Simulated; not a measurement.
# Molecular dynamics of CH$_{3}$ClGeO$_{2}$ (part 1 of 4)

CH$_{3}$ClGeO$_{2}$, computed with RHF/def2-SVP.

It belongs to a series of runs on one base structure; here: dynamics from the highest image of the converged band. Figures and captions count atoms from 1; the log counts them from 0 in places.

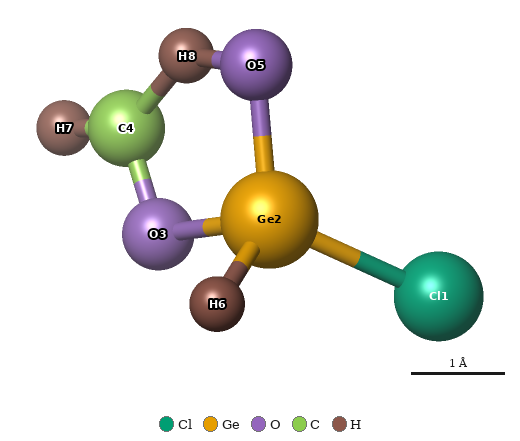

**Figure 1.** The input geometry (ball-and-stick view, seen at a tilt; atoms are numbered from 1 in the order of the input). Sticks mark near contacts. Bond lengths as drawn: Cl–Ge 2.14 Å, C–H 1.10 to 1.36 Å, C–O 1.24 Å, Ge–H 1.51 Å, Ge–O 1.67 to 1.94 Å and H–O 1.25 Å.

The input:
```yaml
crystal:
  periodic: [false, false, false]
  atoms:
    - { symbol: Cl, position_ang: [-1.306722, 2.389414, -0.052672] }
    - { symbol: Ge, position_ang: [-0.445549, 0.622535, 0.795689] }
    - { symbol: O, position_ang: [0.9881, 0.195848, -0.440077] }
    - { symbol: C, position_ang: [0.74936, -0.913446, -0.951692] }
    - { symbol: O, position_ang: [-1.218352, -0.835452, 0.513625] }
    - { symbol: H, position_ang: [0.234782, 0.978404, 2.097119] }
    - { symbol: H, position_ang: [1.506811, -1.226927, -1.679125] }
    - { symbol: H, position_ang: [-0.416231, -1.267477, -0.338666] }
basis:
  gaussian: { orbitals: def2-SVP }
hamiltonian:
  xc: hf
md:
  timestep: 0.5
  n_steps: 200
  ensemble: nve
  temperature: 100.0
  initial_velocities: maxwell_boltzmann
  seed: 4444
```

Launch command:
```bash
dft run input.yaml --threads 2 --pin off --max-ram 3072MiB --backend cpu --events-out ev --progress --plain --runs-dir out
```

The program's output:
```
Engine: dft, x86_64-unknown-linux-gnu
Functional definition: HF
  exchange = exact_x
  correlation = 0
1116 factors; integrals over basis functions are off by at most 2.6e-4 eV
mean field evaluation 1: about -74108.6862 eV, gradient 4.6e1 eV
mean field evaluation 2: about -74108.7574 eV, gradient 4.6e1 eV
mean field evaluation 4: about -74113.2390 eV, gradient 3.7e0 eV
mean field evaluation 8: about -74113.2883 eV, gradient 1.3e-1 eV
mean field -74113.28836466 eV, -2723.6131116101 hartree, gradient 2.1e-5 eV, S^2 0.000000; 0 other end points of the search recorded, 0 dependent functions left out
the calculation of the forces begins
reference -74113.28836466 eV, -2723.6131116101 hartree; 37, 37 occupied and 70, 70 virtual orbitals, 1116 factors
md step     0: t =     0.00 fs  T =   100.0 K  F+E_penalty+E_count = -74113.28836466 eV  E_kin = 0.077556 eV  conserved = -74113.21080866 eV  (39 SCF iters)
these checks for a lower state are left out or cut short: starts, cluster_reference, orbital_swaps, neighbouring_geometries, increment
1116 factors; integrals over basis functions are off by at most 2.5e-4 eV
mean field evaluation 16: about -74113.2867 eV, gradient 2.5e-3 eV
mean field -74113.28670858 eV, -2723.6130507502 hartree, gradient 2.4e-5 eV, S^2 0.000000; 0 other end points of the search recorded, 0 dependent functions left out
the calculation of the forces begins
reference -74113.28670858 eV, -2723.6130507502 hartree; 37, 37 occupied and 70, 70 virtual orbitals, 1116 factors
md step     1: t =     0.50 fs  T =    97.9 K  F+E_penalty+E_count = -74113.28670858 eV  E_kin = 0.075923 eV  conserved = -74113.21078519 eV  (33 SCF iters)
[... from here on the SCF iterations and repeated set-up lines of each step are left out, up to the last step ...]
md step     2: t =     1.00 fs  T =    92.1 K  F+E_penalty+E_count = -74113.28212300 eV  E_kin = 0.071404 eV  conserved = -74113.21071858 eV  (33 SCF iters)
md step     3: t =     1.50 fs  T =    83.9 K  F+E_penalty+E_count = -74113.27566620 eV  E_kin = 0.065040 eV  conserved = -74113.21062571 eV  (33 SCF iters)
md step     4: t =     2.00 fs  T =    75.2 K  F+E_penalty+E_count = -74113.26881624 eV  E_kin = 0.058290 eV  conserved = -74113.21052622 eV  (34 SCF iters)
md step     5: t =     2.50 fs  T =    68.0 K  F+E_penalty+E_count = -74113.26315924 eV  E_kin = 0.052721 eV  conserved = -74113.21043826 eV  (35 SCF iters)
md step     6: t =     3.00 fs  T =    64.1 K  F+E_penalty+E_count = -74113.26010525 eV  E_kin = 0.049732 eV  conserved = -74113.21037351 eV  (35 SCF iters)
md step     7: t =     3.50 fs  T =    64.9 K  F+E_penalty+E_count = -74113.26069312 eV  E_kin = 0.050356 eV  conserved = -74113.21033744 eV  (33 SCF iters)
md step     8: t =     4.00 fs  T =    71.2 K  F+E_penalty+E_count = -74113.26551046 eV  E_kin = 0.055183 eV  conserved = -74113.21032727 eV  (33 SCF iters)
md step     9: t =     4.50 fs  T =    83.1 K  F+E_penalty+E_count = -74113.27474459 eV  E_kin = 0.064411 eV  conserved = -74113.21033335 eV  (34 SCF iters)
md step    10: t =     5.00 fs  T =   100.6 K  F+E_penalty+E_count = -74113.28834373 eV  E_kin = 0.078001 eV  conserved = -74113.21034279 eV  (33 SCF iters)
md step    11: t =     5.50 fs  T =   123.6 K  F+E_penalty+E_count = -74113.30623132 eV  E_kin = 0.095885 eV  conserved = -74113.21034643 eV  (39 SCF iters)
md step    12: t =     6.00 fs  T =   152.3 K  F+E_penalty+E_count = -74113.32846721 eV  E_kin = 0.118120 eV  conserved = -74113.21034761 eV  (39 SCF iters)
md step    13: t =     6.50 fs  T =   186.8 K  F+E_penalty+E_count = -74113.35521669 eV  E_kin = 0.144843 eV  conserved = -74113.21037325 eV  (40 SCF iters)
md step    14: t =     7.00 fs  T =   226.8 K  F+E_penalty+E_count = -74113.38638665 eV  E_kin = 0.175913 eV  conserved = -74113.21047398 eV  (39 SCF iters)
md step    15: t =     7.50 fs  T =   271.0 K  F+E_penalty+E_count = -74113.42090855 eV  E_kin = 0.210193 eV  conserved = -74113.21071572 eV  (40 SCF iters)
md step    16: t =     8.00 fs  T =   315.5 K  F+E_penalty+E_count = -74113.45585664 eV  E_kin = 0.244717 eV  conserved = -74113.21114009 eV  (39 SCF iters)
md step    17: t =     8.50 fs  T =   353.6 K  F+E_penalty+E_count = -74113.48597351 eV  E_kin = 0.274272 eV  conserved = -74113.21170191 eV  (39 SCF iters)
md step    18: t =     9.00 fs  T =   376.9 K  F+E_penalty+E_count = -74113.50452053 eV  E_kin = 0.292321 eV  conserved = -74113.21219975 eV  (38 SCF iters)
md step    19: t =     9.50 fs  T =   379.1 K  F+E_penalty+E_count = -74113.50633563 eV  E_kin = 0.294050 eV  conserved = -74113.21228558 eV  (39 SCF iters)
md step    20: t =    10.00 fs  T =   362.4 K  F+E_penalty+E_count = -74113.49273811 eV  E_kin = 0.281070 eV  conserved = -74113.21166810 eV  (39 SCF iters)
md step    21: t =    10.50 fs  T =   341.2 K  F+E_penalty+E_count = -74113.47514270 eV  E_kin = 0.264643 eV  conserved = -74113.21049941 eV  (41 SCF iters)
md step    22: t =    11.00 fs  T =   338.5 K  F+E_penalty+E_count = -74113.47205767 eV  E_kin = 0.262505 eV  conserved = -74113.20955245 eV  (40 SCF iters)
md step    23: t =    11.50 fs  T =   371.3 K  F+E_penalty+E_count = -74113.49763363 eV  E_kin = 0.287947 eV  conserved = -74113.20968692 eV  (39 SCF iters)
md step    24: t =    12.00 fs  T =   436.7 K  F+E_penalty+E_count = -74113.54964731 eV  E_kin = 0.338694 eV  conserved = -74113.21095371 eV  (40 SCF iters)
md step    25: t =    12.50 fs  T =   511.3 K  F+E_penalty+E_count = -74113.60902318 eV  E_kin = 0.396533 eV  conserved = -74113.21249033 eV  (39 SCF iters)
md step    26: t =    13.00 fs  T =   565.8 K  F+E_penalty+E_count = -74113.65219849 eV  E_kin = 0.438828 eV  conserved = -74113.21337015 eV  (39 SCF iters)
md step    27: t =    13.50 fs  T =   582.2 K  F+E_penalty+E_count = -74113.66479836 eV  E_kin = 0.451503 eV  conserved = -74113.21329523 eV  (39 SCF iters)
md step    28: t =    14.00 fs  T =   559.8 K  F+E_penalty+E_count = -74113.64667031 eV  E_kin = 0.434137 eV  conserved = -74113.21253344 eV  (39 SCF iters)
md step    29: t =    14.50 fs  T =   511.9 K  F+E_penalty+E_count = -74113.60850119 eV  E_kin = 0.396984 eV  conserved = -74113.21151684 eV  (39 SCF iters)
md step    30: t =    15.00 fs  T =   457.6 K  F+E_penalty+E_count = -74113.56549766 eV  E_kin = 0.354922 eV  conserved = -74113.21057545 eV  (40 SCF iters)
md step    31: t =    15.50 fs  T =   415.6 K  F+E_penalty+E_count = -74113.53219526 eV  E_kin = 0.322310 eV  conserved = -74113.20988551 eV  (40 SCF iters)
md step    32: t =    16.00 fs  T =   399.6 K  F+E_penalty+E_count = -74113.51946483 eV  E_kin = 0.309947 eV  conserved = -74113.20951742 eV  (40 SCF iters)
md step    33: t =    16.50 fs  T =   417.3 K  F+E_penalty+E_count = -74113.53317001 eV  E_kin = 0.323675 eV  conserved = -74113.20949503 eV  (40 SCF iters)
md step    34: t =    17.00 fs  T =   469.1 K  F+E_penalty+E_count = -74113.57365544 eV  E_kin = 0.363826 eV  conserved = -74113.20982928 eV  (40 SCF iters)
md step    35: t =    17.50 fs  T =   548.1 K  F+E_penalty+E_count = -74113.63557948 eV  E_kin = 0.425061 eV  conserved = -74113.21051814 eV  (40 SCF iters)
md step    36: t =    18.00 fs  T =   640.3 K  F+E_penalty+E_count = -74113.70810036 eV  E_kin = 0.496589 eV  conserved = -74113.21151143 eV  (40 SCF iters)
md step    37: t =    18.50 fs  T =   726.3 K  F+E_penalty+E_count = -74113.77595976 eV  E_kin = 0.563319 eV  conserved = -74113.21264042 eV  (39 SCF iters)
md step    38: t =    19.00 fs  T =   785.1 K  F+E_penalty+E_count = -74113.82247268 eV  E_kin = 0.608929 eV  conserved = -74113.21354406 eV  (39 SCF iters)
md step    39: t =    19.50 fs  T =   801.5 K  F+E_penalty+E_count = -74113.83532940 eV  E_kin = 0.621634 eV  conserved = -74113.21369585 eV  (39 SCF iters)
md step    40: t =    20.00 fs  T =   775.8 K  F+E_penalty+E_count = -74113.81439638 eV  E_kin = 0.601694 eV  conserved = -74113.21270218 eV  (39 SCF iters)
md step    41: t =    20.50 fs  T =   729.7 K  F+E_penalty+E_count = -74113.77677919 eV  E_kin = 0.565931 eV  conserved = -74113.21084856 eV  (40 SCF iters)
md step    42: t =    21.00 fs  T =   699.1 K  F+E_penalty+E_count = -74113.75149491 eV  E_kin = 0.542183 eV  conserved = -74113.20931229 eV  (41 SCF iters)
md step    43: t =    21.50 fs  T =   712.4 K  F+E_penalty+E_count = -74113.76179880 eV  E_kin = 0.552492 eV  conserved = -74113.20930644 eV  (41 SCF iters)
md step    44: t =    22.00 fs  T =   769.8 K  F+E_penalty+E_count = -74113.80780649 eV  E_kin = 0.596990 eV  conserved = -74113.21081632 eV  (39 SCF iters)
md step    45: t =    22.50 fs  T =   843.3 K  F+E_penalty+E_count = -74113.86665267 eV  E_kin = 0.654022 eV  conserved = -74113.21263040 eV  (39 SCF iters)
md step    46: t =    23.00 fs  T =   897.7 K  F+E_penalty+E_count = -74113.90979422 eV  E_kin = 0.696181 eV  conserved = -74113.21361279 eV  (39 SCF iters)
md step    47: t =    23.50 fs  T =   911.1 K  F+E_penalty+E_count = -74113.92009872 eV  E_kin = 0.706592 eV  conserved = -74113.21350663 eV  (39 SCF iters)
md step    48: t =    24.00 fs  T =   882.0 K  F+E_penalty+E_count = -74113.89675787 eV  E_kin = 0.684061 eV  conserved = -74113.21269658 eV  (39 SCF iters)
md step    49: t =    24.50 fs  T =   823.6 K  F+E_penalty+E_count = -74113.85038674 eV  E_kin = 0.638713 eV  conserved = -74113.21167399 eV  (39 SCF iters)
md step    50: t =    25.00 fs  T =   754.3 K  F+E_penalty+E_count = -74113.79579443 eV  E_kin = 0.585033 eV  conserved = -74113.21076137 eV  (39 SCF iters)
md step    51: t =    25.50 fs  T =   692.0 K  F+E_penalty+E_count = -74113.74681361 eV  E_kin = 0.536716 eV  conserved = -74113.21009724 eV  (39 SCF iters)
md step    52: t =    26.00 fs  T =   650.0 K  F+E_penalty+E_count = -74113.71380646 eV  E_kin = 0.504095 eV  conserved = -74113.20971098 eV  (39 SCF iters)
md step    53: t =    26.50 fs  T =   636.1 K  F+E_penalty+E_count = -74113.70291346 eV  E_kin = 0.493323 eV  conserved = -74113.20959082 eV  (40 SCF iters)
md step    54: t =    27.00 fs  T =   652.9 K  F+E_penalty+E_count = -74113.71605878 eV  E_kin = 0.506336 eV  conserved = -74113.20972279 eV  (40 SCF iters)
md step    55: t =    27.50 fs  T =   697.6 K  F+E_penalty+E_count = -74113.75111114 eV  E_kin = 0.541007 eV  conserved = -74113.21010457 eV  (39 SCF iters)
md step    56: t =    28.00 fs  T =   762.3 K  F+E_penalty+E_count = -74113.80198051 eV  E_kin = 0.591244 eV  conserved = -74113.21073657 eV  (39 SCF iters)
md step    57: t =    28.50 fs  T =   834.5 K  F+E_penalty+E_count = -74113.85878945 eV  E_kin = 0.647204 eV  conserved = -74113.21158534 eV  (39 SCF iters)
md step    58: t =    29.00 fs  T =   897.6 K  F+E_penalty+E_count = -74113.90867605 eV  E_kin = 0.696160 eV  conserved = -74113.21251620 eV  (39 SCF iters)
md step    59: t =    29.50 fs  T =   934.8 K  F+E_penalty+E_count = -74113.93820005 eV  E_kin = 0.724981 eV  conserved = -74113.21321934 eV  (40 SCF iters)
md step    60: t =    30.00 fs  T =   934.8 K  F+E_penalty+E_count = -74113.93825218 eV  E_kin = 0.725017 eV  conserved = -74113.21323481 eV  (40 SCF iters)
md step    61: t =    30.50 fs  T =   900.6 K  F+E_penalty+E_count = -74113.91073889 eV  E_kin = 0.698505 eV  conserved = -74113.21223359 eV  (40 SCF iters)
md step    62: t =    31.00 fs  T =   853.7 K  F+E_penalty+E_count = -74113.87262189 eV  E_kin = 0.662091 eV  conserved = -74113.21053087 eV  (40 SCF iters)
md step    63: t =    31.50 fs  T =   826.5 K  F+E_penalty+E_count = -74113.85024677 eV  E_kin = 0.640990 eV  conserved = -74113.20925719 eV  (41 SCF iters)
md step    64: t =    32.00 fs  T =   842.1 K  F+E_penalty+E_count = -74113.86258629 eV  E_kin = 0.653080 eV  conserved = -74113.20950632 eV  (40 SCF iters)
md step    65: t =    32.50 fs  T =   895.7 K  F+E_penalty+E_count = -74113.90583401 eV  E_kin = 0.694684 eV  conserved = -74113.21114978 eV  (40 SCF iters)
md step    66: t =    33.00 fs  T =   957.2 K  F+E_penalty+E_count = -74113.95533554 eV  E_kin = 0.742392 eV  conserved = -74113.21294390 eV  (41 SCF iters)
md step    67: t =    33.50 fs  T =   992.2 K  F+E_penalty+E_count = -74113.98332558 eV  E_kin = 0.769527 eV  conserved = -74113.21379906 eV  (41 SCF iters)
md step    68: t =    34.00 fs  T =   982.1 K  F+E_penalty+E_count = -74113.97520347 eV  E_kin = 0.761673 eV  conserved = -74113.21353054 eV  (41 SCF iters)
md step    69: t =    34.50 fs  T =   929.2 K  F+E_penalty+E_count = -74113.93323294 eV  E_kin = 0.720651 eV  conserved = -74113.21258169 eV  (41 SCF iters)
md step    70: t =    35.00 fs  T =   849.9 K  F+E_penalty+E_count = -74113.87065455 eV  E_kin = 0.659177 eV  conserved = -74113.21147802 eV  (41 SCF iters)
md step    71: t =    35.50 fs  T =   765.0 K  F+E_penalty+E_count = -74113.80389072 eV  E_kin = 0.593339 eV  conserved = -74113.21055155 eV  (41 SCF iters)
md step    72: t =    36.00 fs  T =   692.8 K  F+E_penalty+E_count = -74113.74722101 eV  E_kin = 0.537289 eV  conserved = -74113.20993164 eV  (41 SCF iters)
md step    73: t =    36.50 fs  T =   645.7 K  F+E_penalty+E_count = -74113.71044060 eV  E_kin = 0.500810 eV  conserved = -74113.20963080 eV  (42 SCF iters)
md step    74: t =    37.00 fs  T =   630.2 K  F+E_penalty+E_count = -74113.69839212 eV  E_kin = 0.488768 eV  conserved = -74113.20962415 eV  (42 SCF iters)
md step    75: t =    37.50 fs  T =   646.4 K  F+E_penalty+E_count = -74113.71120132 eV  E_kin = 0.501306 eV  conserved = -74113.20989550 eV  (42 SCF iters)
md step    76: t =    38.00 fs  T =   688.6 K  F+E_penalty+E_count = -74113.74452382 eV  E_kin = 0.534079 eV  conserved = -74113.21044454 eV  (42 SCF iters)
md step    77: t =    38.50 fs  T =   745.8 K  F+E_penalty+E_count = -74113.78967858 eV  E_kin = 0.578418 eV  conserved = -74113.21126029 eV  (42 SCF iters)
md step    78: t =    39.00 fs  T =   801.8 K  F+E_penalty+E_count = -74113.83408752 eV  E_kin = 0.621831 eV  conserved = -74113.21225670 eV  (42 SCF iters)
md step    79: t =    39.50 fs  T =   837.8 K  F+E_penalty+E_count = -74113.86297543 eV  E_kin = 0.649790 eV  conserved = -74113.21318534 eV  (42 SCF iters)
md step    80: t =    40.00 fs  T =   838.0 K  F+E_penalty+E_count = -74113.86352636 eV  E_kin = 0.649933 eV  conserved = -74113.21359326 eV  (42 SCF iters)
md step    81: t =    40.50 fs  T =   797.9 K  F+E_penalty+E_count = -74113.83180050 eV  E_kin = 0.618816 eV  conserved = -74113.21298459 eV  (42 SCF iters)
md step    82: t =    41.00 fs  T =   732.7 K  F+E_penalty+E_count = -74113.77956230 eV  E_kin = 0.568252 eV  conserved = -74113.21131016 eV  (42 SCF iters)
md step    83: t =    41.50 fs  T =   676.1 K  F+E_penalty+E_count = -74113.73383404 eV  E_kin = 0.524386 eV  conserved = -74113.20944793 eV  (41 SCF iters)
md step    84: t =    42.00 fs  T =   663.1 K  F+E_penalty+E_count = -74113.72310822 eV  E_kin = 0.514293 eV  conserved = -74113.20881572 eV  (43 SCF iters)
md step    85: t =    42.50 fs  T =   705.0 K  F+E_penalty+E_count = -74113.75678047 eV  E_kin = 0.546774 eV  conserved = -74113.21000660 eV  (43 SCF iters)
md step    86: t =    43.00 fs  T =   779.7 K  F+E_penalty+E_count = -74113.81683262 eV  E_kin = 0.604742 eV  conserved = -74113.21209041 eV  (41 SCF iters)
md step    87: t =    43.50 fs  T =   847.8 K  F+E_penalty+E_count = -74113.87110332 eV  E_kin = 0.657485 eV  conserved = -74113.21361794 eV  (42 SCF iters)
md step    88: t =    44.00 fs  T =   877.6 K  F+E_penalty+E_count = -74113.89454747 eV  E_kin = 0.680645 eV  conserved = -74113.21390278 eV  (41 SCF iters)
md step    89: t =    44.50 fs  T =   860.2 K  F+E_penalty+E_count = -74113.88034663 eV  E_kin = 0.667165 eV  conserved = -74113.21318180 eV  (41 SCF iters)
md step    90: t =    45.00 fs  T =   806.4 K  F+E_penalty+E_count = -74113.83746771 eV  E_kin = 0.625406 eV  conserved = -74113.21206214 eV  (40 SCF iters)
md step    91: t =    45.50 fs  T =   736.3 K  F+E_penalty+E_count = -74113.78207954 eV  E_kin = 0.571071 eV  conserved = -74113.21100807 eV  (41 SCF iters)
md step    92: t =    46.00 fs  T =   670.2 K  F+E_penalty+E_count = -74113.73004280 eV  E_kin = 0.519770 eV  conserved = -74113.21027253 eV  (41 SCF iters)
md step    93: t =    46.50 fs  T =   622.6 K  F+E_penalty+E_count = -74113.69278851 eV  E_kin = 0.482891 eV  conserved = -74113.20989751 eV  (42 SCF iters)
md step    94: t =    47.00 fs  T =   601.5 K  F+E_penalty+E_count = -74113.67631079 eV  E_kin = 0.466482 eV  conserved = -74113.20982897 eV  (43 SCF iters)
md step    95: t =    47.50 fs  T =   608.3 K  F+E_penalty+E_count = -74113.68175494 eV  E_kin = 0.471751 eV  conserved = -74113.21000352 eV  (43 SCF iters)
md step    96: t =    48.00 fs  T =   639.4 K  F+E_penalty+E_count = -74113.70631074 eV  E_kin = 0.495918 eV  conserved = -74113.21039242 eV  (42 SCF iters)
md step    97: t =    48.50 fs  T =   686.9 K  F+E_penalty+E_count = -74113.74371690 eV  E_kin = 0.532734 eV  conserved = -74113.21098260 eV  (42 SCF iters)
md step    98: t =    49.00 fs  T =   738.5 K  F+E_penalty+E_count = -74113.78451840 eV  E_kin = 0.572740 eV  conserved = -74113.21177862 eV  (41 SCF iters)
md step    99: t =    49.50 fs  T =   778.8 K  F+E_penalty+E_count = -74113.81662147 eV  E_kin = 0.603977 eV  conserved = -74113.21264447 eV  (43 SCF iters)
md step   100: t =    50.00 fs  T =   792.1 K  F+E_penalty+E_count = -74113.82758238 eV  E_kin = 0.614304 eV  conserved = -74113.21327796 eV  (41 SCF iters)
md step   101: t =    50.50 fs  T =   768.7 K  F+E_penalty+E_count = -74113.80939738 eV  E_kin = 0.596167 eV  conserved = -74113.21323021 eV  (41 SCF iters)
md step   102: t =    51.00 fs  T =   712.8 K  F+E_penalty+E_count = -74113.76503646 eV  E_kin = 0.552842 eV  conserved = -74113.21219444 eV  (40 SCF iters)
md step   103: t =    51.50 fs  T =   646.8 K  F+E_penalty+E_count = -74113.71217485 eV  E_kin = 0.501669 eV  conserved = -74113.21050571 eV  (41 SCF iters)
md step   104: t =    52.00 fs  T =   603.4 K  F+E_penalty+E_count = -74113.67722746 eV  E_kin = 0.467950 eV  conserved = -74113.20927715 eV  (43 SCF iters)
md step   105: t =    52.50 fs  T =   605.0 K  F+E_penalty+E_count = -74113.67874055 eV  E_kin = 0.469192 eV  conserved = -74113.20954850 eV  (43 SCF iters)
md step   106: t =    53.00 fs  T =   646.6 K  F+E_penalty+E_count = -74113.71260748 eV  E_kin = 0.501449 eV  conserved = -74113.21115873 eV  (41 SCF iters)
md step   107: t =    53.50 fs  T =   698.3 K  F+E_penalty+E_count = -74113.75447324 eV  E_kin = 0.541598 eV  conserved = -74113.21287525 eV  (41 SCF iters)
md step   108: t =    54.00 fs  T =   727.0 K  F+E_penalty+E_count = -74113.77743774 eV  E_kin = 0.563801 eV  conserved = -74113.21363716 eV  (42 SCF iters)
```

Time and hardware: the run behind this (8 atoms in its input) took 4.7 min of wall time on 2 threads of Intel Xeon Platinum 8488C (Sapphire Rapids), with a peak memory of 0.26 GiB. The host was shared, and the program was a development build.
